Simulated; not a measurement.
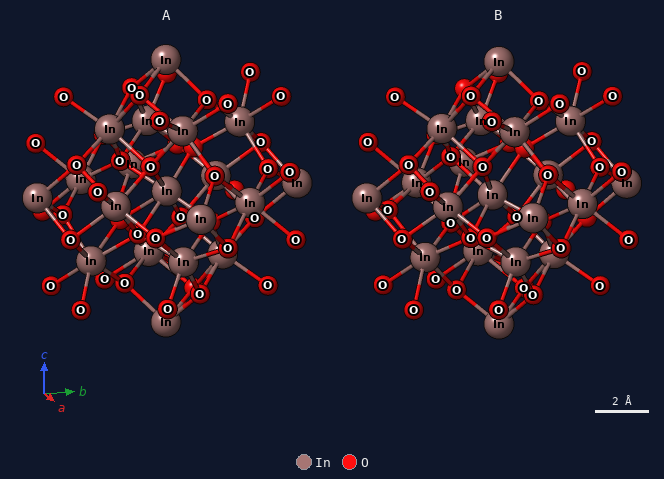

Two geometries of a defect cell of composition In$_{32}$O$_{49}$ (cell charge −2), drawn at one scale. One is the start of a relaxation, the other its converged end. Style: ball-and-stick. Shown: the atoms within 5.8 Å of the atom that moves most (axes of the cell of the calculation (origin shifted)), slightly off an axis.

These are results of DFT, PBEsol, PAW, plane waves, not measurements. (plane-wave cutoff 420 eV; k-point mesh 1 × 1 × 1; mesh shifted by (0.25, 0.25, 0.25); no spin polarisation; atoms relaxed in a fixed cell; force threshold 0.03 eV/Å; at most 80 steps)

Which geometry has the lower energy?

Structure B is the relaxed one. The atom that moves furthest is an In atom (0.33 Å along [−1 −1 −1]). Largest moves by element: In 0.33 Å, O 0.31 Å. The cell stays as it was. Among the contacts that change: In–O 2.404 → 2.131 Å, In–O 2.360 → 2.131 Å, In–O 2.183 → 2.386 Å, In–O 2.430 → 2.232 Å. Bond angles that change, for instance: In–O–In 128.5° → 106.1°, In–O–In 127.2° → 106.1°, In–O–In 126.1° → 106.1°. The energy falls by 3.523 eV per cell of the calculation in 4 geometry steps. Largest force component: 2.8 eV/Å at the start, 0.021 eV/Å at the end.

Limits of the set-up: the cell is charged, on a uniform background, and energies carry no finite-size correction.

The run behind this (81 atoms in its input, 3 SCF iterations) took 7 s of wall time on one NVIDIA GB300 GPU, with 8 threads of Arm Neoverse V2. Command: `dft run in.yaml --threads 8 --pin off --max-ram 118750MiB --runs-dir r --events-out ev --progress --plain --backend cuda --devices 0,`. The host was shared, and the program was a development build.
